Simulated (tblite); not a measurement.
Run report: C16H22O2Si2, molecular dynamics

System: C16H22O2Si2, SMILES C[Si](C)(C)c1cc2c(cc1[Si](C)(C)C)C(=O)C=CC2=O.
Method: GFN2-xTB Langevin dynamics, gas phase (tblite 0.8.0).

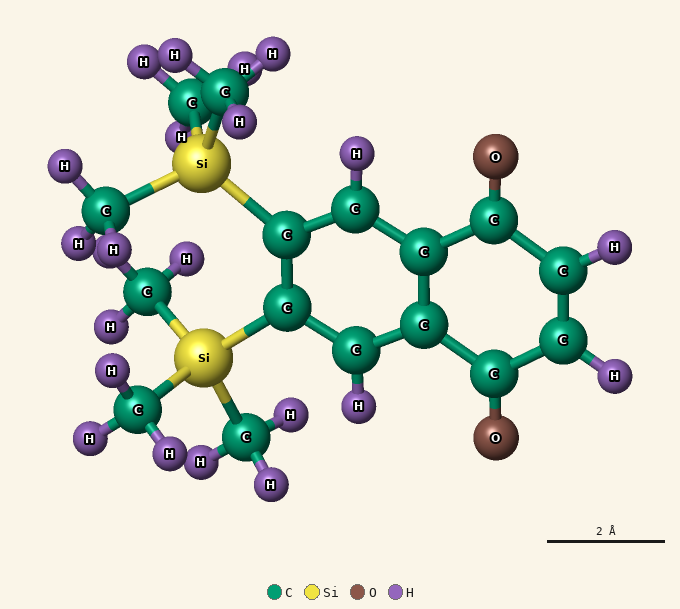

The input geometry (ball-and-stick view, seen at a tilt).

**Summary**

| quantity | value |
| --- | --- |
| outcome | finished |
| mean temperature over the second half | 176 K |
| trajectory | 21 frames kept, 500 fs |
| hardware | 1 CPU thread, shared host |
| wall time | 66 s |
| peak memory | 0.19 GiB |

**Input**
```
{"job": {"kind": "md", "xc": "GFN2-xTB", "basis": "xTB", "temperature": 200, "steps": 1000, "every": 50}, "charge": 0, "multiplicity": 1}
C     -3.088943    -0.534863    -1.072419
Si    -1.804900    -1.465845    -0.012504
C     -2.362246    -1.680263     1.801520
C     -1.737641    -3.223794    -0.762378
C     -0.042503    -0.713069    -0.073552
C      0.970131    -1.658671    -0.241719
C      2.316448    -1.332439    -0.316680
C      2.681703     0.015048    -0.228696
C      1.682240     0.959833    -0.047617
C      0.327018     0.638681     0.042975
Si    -0.815283     2.157348     0.299281
C      0.251028     3.617012     0.923719
C     -2.144498     1.915933     1.646602
C     -1.551986     2.712299    -1.373195
C      4.089583     0.440589    -0.321576
O      4.437602     1.605417    -0.260738
C      5.071314    -0.648004    -0.498221
C      4.724037    -1.934295    -0.572852
C      3.323547    -2.394596    -0.488350
O      3.038998    -3.576095    -0.556274
H     -3.979672    -1.146146    -1.186884
H     -2.702841    -0.339460    -2.068557
H     -3.396874     0.409778    -0.641403
H     -2.384860    -0.747241     2.351384
H     -3.358665    -2.111473     1.842307
H     -1.692794    -2.353804     2.329355
H     -1.292993    -3.227556    -1.753376
H     -1.171227    -3.913225    -0.143521
H     -2.739327    -3.634223    -0.856699
H      0.724994    -2.705530    -0.324192
H      2.000783     1.987415     0.025680
H      0.942932     3.973630     0.166528
H     -0.380408     4.458386     1.196161
H      0.831064     3.350926     1.802720
H     -2.578545     2.877278     1.907026
H     -1.708958     1.503379     2.552057
H     -2.954575     1.266445     1.338141
H     -0.762129     3.002354    -2.060607
H     -2.136350     1.939036    -1.857006
H     -2.197384     3.575280    -1.234201
H      6.104911    -0.335677    -0.564207
H      5.463097    -2.713878    -0.701414
```

The first line tells a small driver script what to run in tblite; the rest is the geometry in Å.

Command:
```bash
OMP_NUM_THREADS=1 python <driver script> task.json out
```

**Log**
```
t/fs     T/K      E/eV
    0.0   154.8  -1550.67436
   25.0    93.2  -1550.21107
   50.0   106.8  -1550.11887
   75.0   130.9  -1549.99630
  100.0   189.9  -1550.03768
  125.0   141.1  -1549.96553
  150.0   145.1  -1549.86476
  175.0   163.9  -1549.69304
  200.0   154.0  -1549.57899
  225.0   208.4  -1549.75853
  250.0   198.7  -1549.57614
  275.0   194.8  -1549.86015
  300.0   150.6  -1549.63819
  325.0   194.5  -1549.87566
  350.0   176.3  -1549.72931
  375.0   165.1  -1549.76719
  400.0   186.6  -1549.92872
  425.0   197.7  -1549.90999
  450.0   171.6  -1549.83508
  475.0   140.7  -1549.71483
  500.0   159.6  -1549.75239
```

**Trajectory as extended XYZ (Å, eV, eV/Å), 5 of the 21 frames kept, from step=0 to step=20**
```
42
Properties=species:S:1:pos:R:3:forces:R:3 step=0 time_fs=0.0 energy=-1550.67436 temperature=154.8
C    -3.0889   -0.5349   -1.0724   -0.0029   0.0007  -0.0003
Si   -1.8049   -1.4658   -0.0125   -0.0044  -0.0152   0.0016
C    -2.3622   -1.6803    1.8015    0.0043  -0.0013   0.0007
C    -1.7376   -3.2238   -0.7624   -0.0014  -0.0042  -0.0044
C    -0.0425   -0.7131   -0.0736    0.0000  -0.0018  -0.0001
C     0.9701   -1.6587   -0.2417    0.0004  -0.0039   0.0023
C     2.3164   -1.3324   -0.3167    0.0009  -0.0016  -0.0030
C     2.6817    0.0150   -0.2287   -0.0025   0.0012   0.0025
C     1.6822    0.9598   -0.0476   -0.0058   0.0069  -0.0038
C     0.3270    0.6387    0.0430   -0.0037   0.0047   0.0009
Si   -0.8153    2.1573    0.2993    0.0001   0.0164  -0.0007
C     0.2510    3.6170    0.9237    0.0004   0.0019   0.0037
C    -2.1445    1.9159    1.6466    0.0029   0.0013  -0.0042
C    -1.5520    2.7123   -1.3732    0.0041  -0.0006  -0.0015
C     4.0896    0.4406   -0.3216    0.0067   0.0034   0.0003
O     4.4376    1.6054   -0.2607   -0.0089   0.0107   0.0033
C     5.0713   -0.6480   -0.4982    0.0087  -0.0031  -0.0003
C     4.7240   -1.9343   -0.5729    0.0073   0.0002  -0.0018
C     3.3235   -2.3946   -0.4884    0.0073  -0.0068  -0.0017
O     3.0390   -3.5761   -0.5563   -0.0161  -0.0095  -0.0008
H    -3.9797   -1.1461   -1.1869    0.0039   0.0064   0.0065
H    -2.7028   -0.3395   -2.0686   -0.0101  -0.0049   0.0054
H    -3.3969    0.4098   -0.6414    0.0023  -0.0051  -0.0012
H    -2.3849   -0.7472    2.3514    0.0044  -0.0120  -0.0008
H    -3.3587   -2.1115    1.8423    0.0154   0.0042   0.0057
H    -1.6928   -2.3538    2.3294   -0.0061   0.0033  -0.0048
H    -1.2930   -3.2276   -1.7534   -0.0020   0.0019   0.0038
H    -1.1712   -3.9132   -0.1435   -0.0087   0.0034  -0.0033
H    -2.7393   -3.6342   -0.8567    0.0027   0.0085  -0.0042
H     0.7250   -2.7055   -0.3242    0.0006  -0.0031   0.0069
H     2.0008    1.9874    0.0257    0.0022   0.0027  -0.0051
H     0.9429    3.9736    0.1665   -0.0096   0.0018   0.0078
H    -0.3804    4.4584    1.1962    0.0013  -0.0103   0.0034
H     0.8311    3.3509    1.8027   -0.0036   0.0017  -0.0045
H    -2.5785    2.8773    1.9070   -0.0007  -0.0123  -0.0068
H    -1.7090    1.5034    2.5521   -0.0115   0.0108  -0.0050
H    -2.9546    1.2664    1.3381    0.0075   0.0067   0.0034
H    -0.7621    3.0024   -2.0606   -0.0066  -0.0008   0.0073
H    -2.1364    1.9390   -1.8570    0.0108   0.0094   0.0005
H    -2.1974    3.5753   -1.2342    0.0110  -0.0127  -0.0084
H     6.1049   -0.3357   -0.5642    0.0044   0.0083   0.0013
H     5.4631   -2.7139   -0.7014   -0.0050  -0.0070  -0.0007
42
Properties=species:S:1:pos:R:3:forces:R:3 step=5 time_fs=125.0 energy=-1549.96553 temperature=141.1
C    -3.2782   -0.7203   -1.0341    0.8532   0.4854  -0.0383
Si   -1.9399   -1.6103   -0.0375    0.9838   0.9283   0.6634
C    -2.4945   -1.7212    1.7988    0.8737   0.0202   0.4211
C    -1.9988   -3.3904   -0.6720    0.2462  -0.3969   0.3047
C    -0.1385   -0.7350   -0.1766   -0.2854  -0.2426   0.4746
C     0.9106   -1.6430   -0.4467   -1.2681  -0.1487  -0.1767
C     2.2509   -1.3342   -0.3525   -0.2045   0.8604  -0.2909
C     2.5820    0.0049   -0.1033    0.9612  -0.1668   0.0189
C     1.5741    0.8969    0.1069   -0.8452   1.3552   0.1550
C     0.2028    0.6138    0.1403   -0.1403  -1.5412  -0.1548
Si   -1.0044    2.0686    0.4808   -0.6100  -0.0406  -0.4410
C     0.0862    3.3945    1.2938   -0.5523  -0.0060  -0.6812
C    -2.5003    1.9276    1.7111    0.2837   0.1309  -0.2147
C    -1.6207    2.5024   -1.3192    0.0742   1.4863   1.2795
C     3.9973    0.4995   -0.1805   -0.9535  -1.6237  -0.6304
O     4.3237    1.6490   -0.1229    0.1413   1.4190   0.3218
C     4.9799   -0.5592   -0.4657   -0.1816  -0.5169   0.5286
C     4.6552   -1.8598   -0.5720    0.5659   1.2753  -0.2199
C     3.2723   -2.3014   -0.6858    0.0574  -0.8496   0.2588
O     3.0076   -3.4407   -1.0204   -0.0791  -0.4498  -0.2076
H    -4.0427   -1.4145   -1.2441   -0.7852  -0.6932  -0.5287
H    -2.8392   -0.3348   -1.9456   -0.2202  -0.0842  -0.2521
H    -3.7488    0.0974   -0.5352   -0.1026   0.5186   0.3857
H    -2.0289   -1.0250    2.5009    0.1555   0.0310  -0.3869
H    -3.5378   -1.5544    1.9022   -0.9024   0.0690  -0.0975
H    -2.2918   -2.7055    2.2116    0.0226  -0.1025  -0.1163
H    -1.5046   -3.4777   -1.6267   -0.2658  -0.0810  -0.4106
H    -1.4530   -4.0763   -0.0195   -0.2107   0.0898   0.0397
H    -3.0439   -3.7248   -0.7213    0.5066   0.0102  -0.1803
H     0.6290   -2.6379   -0.8046    0.2827   0.2742   0.3551
H     1.8686    1.9310    0.2284    0.1031  -0.0133   0.0560
H     0.5336    4.0226    0.5368    0.1089   0.2388   0.0699
H    -0.5331    3.9873    1.9433    0.0766   0.3613   0.2070
H     0.8590    2.9250    1.8524    0.5282  -0.0866   0.5560
H    -3.1671    2.8184    1.6697    0.6859  -0.6326   0.0983
H    -2.1020    1.7983    2.7336   -0.4774   0.0975  -0.5291
H    -3.0986    1.0664    1.4355   -0.0573   0.0186   0.2765
H    -0.7530    2.4522   -1.9745   -0.3796   0.3717  -0.1279
H    -2.3564    1.8115   -1.6338   -0.4791  -0.6268  -0.3680
H    -2.1422    3.5165   -1.3143    1.0285  -1.1748  -0.2487
H     5.9960   -0.2096   -0.4464    0.3052  -0.0812  -0.0794
H     5.4362   -2.5762   -0.7081    0.1561  -0.4826  -0.0897
42
Properties=species:S:1:pos:R:3:forces:R:3 step=10 time_fs=250.0 energy=-1549.57614 temperature=198.7
C    -2.8805   -0.6650   -1.2618    0.5398   1.0355  -0.2654
Si   -1.7372   -1.5163    0.0796   -2.1076  -0.8006  -0.8577
C    -2.3247   -1.4792    1.8892    0.3220   1.3979   0.4734
C    -1.6963   -3.3001   -0.5848   -0.9537   0.5748  -0.3467
C    -0.1004   -0.7255   -0.0307    1.5162   0.1536  -0.0374
C     0.9646   -1.5721   -0.3329   -0.2669  -1.9967   0.1972
C     2.2882   -1.1994   -0.3640   -0.0943  -0.9839  -0.3171
C     2.5913    0.1562   -0.2466    0.6575  -0.9644  -0.4455
C     1.5217    0.9904   -0.0602    0.0659   1.6307   1.2758
C     0.2027    0.6122    0.2070   -0.1784   0.3416  -0.3704
Si   -1.0699    2.0326    0.6409    1.2510   1.2811  -0.3067
C     0.0071    3.4467    1.5167   -0.4222  -0.7029  -0.4545
C    -2.6321    1.8420    1.7484    1.4588  -0.8414  -0.7880
C    -1.3922    2.8604   -1.0795    0.8215  -0.9593  -0.6977
C     3.9937    0.5872   -0.3873    0.6029   1.6403  -0.0496
O     4.3152    1.7888   -0.4192   -0.3285  -1.9420   0.0810
C     5.0070   -0.5163   -0.5164    0.2664   1.6617   0.3505
C     4.6566   -1.7837   -0.6616    0.2490  -0.9836   0.0912
C     3.2667   -2.2803   -0.6029    0.1633  -1.0262  -0.5214
O     3.0004   -3.4839   -0.7752    0.2448   2.1151   0.4235
H    -3.7055   -1.2402   -1.6497   -0.0106  -0.5002   0.1384
H    -2.3408   -0.2759   -2.1870   -0.4452  -0.4348   1.3792
H    -3.3524    0.1885   -0.7585    0.1900  -0.0127  -0.3986
H    -1.6318   -0.8224    2.5091   -0.9196  -0.8416  -0.6818
H    -3.3325   -1.0318    1.9184    0.5025  -0.3811   0.2692
H    -2.3370   -2.4537    2.3431   -0.1303  -0.2030   0.0972
H    -1.2490   -3.2558   -1.5616    0.3275  -0.2899  -0.2472
H    -1.2209   -4.0048    0.0381    0.7626  -0.6038   0.5184
H    -2.7053   -3.6856   -0.7375   -0.0164   0.1548   0.0452
H     0.8508   -2.7008   -0.4429   -0.3114   1.5977   0.0471
H     1.8240    2.0156    0.1366   -0.2624   0.0644  -0.3148
H     0.9379    3.6888    0.9808   -0.6636   0.0362   0.1510
H    -0.6452    4.3399    1.5658    0.7190  -0.5105   0.2999
H     0.3134    3.0744    2.4961   -0.2219   0.5041  -0.0046
H    -3.0578    2.7305    2.1066   -0.4271   1.1872   0.0609
H    -2.3547    1.2694    2.6031    0.0761  -0.4154   0.6442
H    -3.3232    1.2715    1.1817   -0.8882  -0.3044  -0.2221
H    -0.4944    2.7244   -1.7610   -1.0444   0.1381   0.8459
H    -2.2542    2.4729   -1.6156    0.0566  -0.1321   0.0489
H    -1.5495    3.9086   -0.9707   -0.0249   0.6367   0.1255
H     6.0691   -0.1777   -0.4557   -0.9817  -0.3483  -0.2338
H     5.4192   -2.5504   -0.7720   -0.0938   0.0272  -0.0025
42
Properties=species:S:1:pos:R:3:forces:R:3 step=15 time_fs=375.0 energy=-1549.76719 temperature=165.1
C    -2.9585   -0.5660   -1.1880    0.2252  -0.4852   0.8606
Si   -1.8512   -1.3740    0.1603    0.4185   0.1662  -0.5578
C    -2.3960   -1.3002    1.9668   -0.4578  -1.8898   0.8808
C    -1.8641   -3.2347   -0.2932    0.4482   0.6251   0.7883
C    -0.0469   -0.6557    0.0976    0.0600  -0.7911  -0.6092
C     1.0061   -1.5602   -0.1799    0.3135   0.9113   0.4224
C     2.3471   -1.1766   -0.2678   -0.6149  -0.4606  -0.3430
C     2.5844    0.1795   -0.2898    1.1980   1.8244   0.5739
C     1.6072    1.1260   -0.0317   -1.8341  -1.1324  -0.4225
C     0.2358    0.7008    0.1539    1.2861   1.6474   0.8550
Si   -0.8852    2.2246    0.7610    0.8501  -0.4884  -0.4442
C     0.2596    3.3963    1.7996   -1.3664  -0.0717   0.0280
C    -2.4941    1.9514    1.7430   -0.7069  -0.5552   0.4778
C    -1.3249    3.0800   -0.8766   -0.1813  -0.4867   0.3357
C     3.9631    0.7587   -0.3910   -0.3694  -0.8624   0.1084
O     4.1518    1.9415   -0.4977    0.1678   1.2302  -0.0800
C     5.0892   -0.1830   -0.4080   -1.2167  -1.0253  -0.3009
C     4.8082   -1.4814   -0.6141    0.7636  -0.2685   0.3206
C     3.4675   -2.1171   -0.5037   -0.1389   0.7935  -0.3245
O     3.3381   -3.3121   -0.6393   -0.1125  -0.4107   0.0962
H    -3.9134   -1.0686   -1.2362   -0.2050   0.0347   0.0521
H    -2.5196   -0.6216   -2.1566    0.3791  -0.0556  -0.5846
H    -3.0944    0.4592   -0.9394   -0.3246   0.7107  -0.0069
H    -2.0316   -0.5317    2.5968    0.1800   0.9399   0.1162
H    -3.4797   -1.4581    2.2038    0.9507   0.1994  -0.4807
H    -1.8625   -2.1921    2.3822   -0.5881   0.3323  -0.0864
H    -1.7878   -3.3423   -1.3477    0.3065  -0.3478  -0.6679
H    -1.0850   -3.7807    0.2397   -0.0639   0.0087  -0.3444
H    -2.7957   -3.6546    0.0103   -0.6291  -0.3276   0.1707
H     0.8634   -2.5978   -0.2674   -0.5716  -1.0110  -0.0144
H     1.8996    2.1660   -0.1005   -0.2189  -0.1934   0.1963
H     1.0991    3.8263    1.2946    0.1742   0.1706  -0.3501
H    -0.3833    4.2091    2.1928    0.5501  -0.3784  -0.1535
H     0.6346    2.8301    2.6287    0.2090  -0.0973   0.5024
H    -3.1479    2.8781    1.6889    0.9136  -1.1726   0.5196
H    -2.2691    1.5877    2.7978   -0.4966   1.0286  -1.1894
H    -3.0893    1.1208    1.3024    0.3405   0.7488   0.2231
H    -0.4567    3.5467   -1.2819    0.3768   0.3511  -0.3763
H    -1.7413    2.4096   -1.6085    0.0578  -0.2788  -0.2371
H    -2.0804    3.8061   -0.6872   -0.3740   0.7370   0.0156
H     6.0618    0.2465   -0.3901    0.5491   0.0496  -0.0875
H     5.6090   -2.2126   -0.7821   -0.2476   0.2809   0.1178
42
Properties=species:S:1:pos:R:3:forces:R:3 step=20 time_fs=500.0 energy=-1549.75239 temperature=159.6
C    -2.7598   -0.2754   -0.9485    0.5166  -0.9929   1.0192
Si   -1.6930   -1.4098    0.2255    0.8183   0.6494  -0.8112
C    -2.5235   -1.7886    1.8727    1.2278  -0.7502   1.4746
C    -1.7269   -3.1641   -0.5627    0.4327   0.6960  -0.6736
C     0.1475   -0.6987    0.2784   -1.6985  -0.2850   0.6024
C     1.1594   -1.6116    0.1471    1.6717   0.8492  -0.4660
C     2.5108   -1.2431   -0.0138   -0.1003   0.4408   0.0958
C     2.8498    0.1195    0.0373   -2.0034   0.5971   0.3896
C     1.7885    1.0128    0.3053    0.4170  -0.6141   0.1193
C     0.4601    0.6459    0.4755   -0.1601   0.5017  -0.2622
Si   -0.7695    2.1197    0.7562    0.4690   0.3062  -0.6752
C     0.1699    3.4062    1.7909    0.0036  -0.6220   0.8065
C    -2.4332    1.8823    1.6492    0.9284  -0.2743   0.3189
C    -0.8873    2.9848   -0.9809    0.5192   0.2032   0.6758
C     4.1387    0.7073   -0.2427    2.0809  -0.9327  -0.9782
O     4.4096    1.8742   -0.4623   -0.5828  -0.0811   0.4462
C     5.2209   -0.3317   -0.4792   -0.4555  -1.2386   0.2270
C     4.9195   -1.6584   -0.5560   -0.1867   1.1803   0.0889
C     3.5550   -2.2120   -0.3422    0.1951  -1.1673  -0.4403
O     3.3452   -3.4190   -0.5073    0.1405   1.1619   0.2851
H    -3.7614   -0.5838   -0.6625   -0.2281   0.2420  -0.6032
H    -2.5418   -0.4740   -1.9982   -0.2555   0.2327   0.3271
H    -2.6284    0.7556   -0.6674   -0.0486   0.0299  -0.5238
H    -2.2505   -1.2980    2.8207   -0.0523   0.3781  -0.7112
H    -3.5737   -1.7982    1.7962   -1.1205   0.1749  -0.1172
H    -2.2288   -2.8272    2.0864   -0.2060   0.0810  -0.0582
H    -1.2746   -3.0457   -1.5776   -0.6558  -0.4972   0.6359
H    -1.0894   -3.8653   -0.0170   -0.4843   0.0301  -0.1536
H    -2.7815   -3.4981   -0.6165    0.9301  -0.0750  -0.1327
H     0.9649   -2.6285    0.0498   -0.3659  -1.4642  -0.0906
H     2.0714    2.0314    0.3905    0.1115   0.6884   0.0240
H     1.1060    3.7484    1.4080    0.5168  -0.0711  -0.3123
H    -0.4272    4.2746    1.8968   -0.6617   0.8337   0.0502
H     0.3342    3.0482    2.8113    0.1210  -0.0318  -0.1729
H    -2.7584    2.7975    2.0692   -0.1624   1.0173   0.3342
H    -2.3583    1.1967    2.4746    0.1221  -0.3496   0.2009
H    -3.2068    1.5507    1.0237   -0.8912  -0.4627  -0.7147
H     0.1371    3.0652   -1.3268    0.1474  -0.1406  -0.2147
H    -1.4415    2.4425   -1.7132   -0.3282  -0.2726  -0.3691
H    -1.2343    4.0162   -0.9641   -0.2786  -0.1855   0.2437
H     6.2570   -0.0059   -0.6249   -0.5912   0.0676  -0.0060
H     5.6389   -2.4160   -0.8370    0.1479   0.1471   0.1217
```

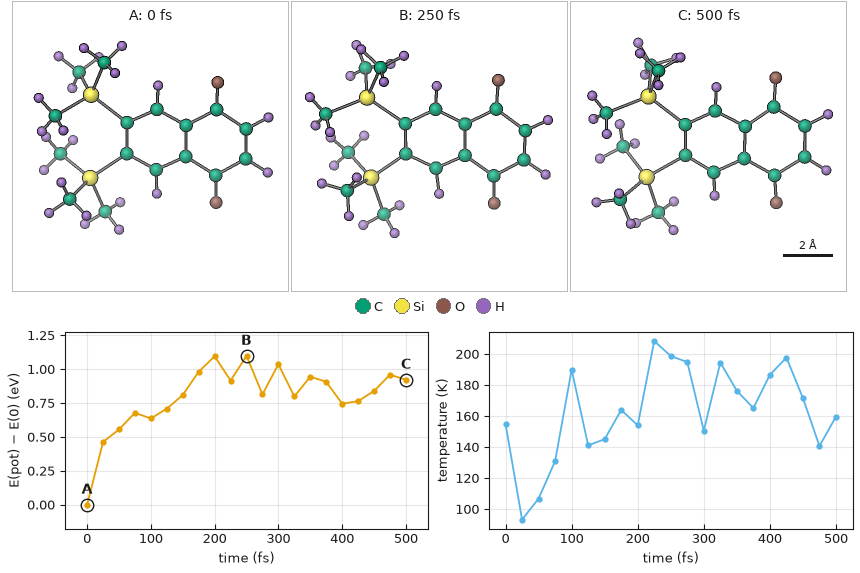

Frames of the molecular dynamics (ball-and-stick, seen at a tilt) above the curves, on which the letters mark them. The trajectory kept here has 21 frames over 500 fs. The temperature starts at 155 K, ranges from 93 to 208 K and averages 176 K over the second half. The potential energy ends 0.922 eV above its first value. After an unweighted best fit of the last frame on the first, the root-mean-square displacement is 0.47 Å, and H40 has moved furthest (0.86 Å).

Hardware used: one thread of Arm Neoverse N1. The machine was shared with other jobs.
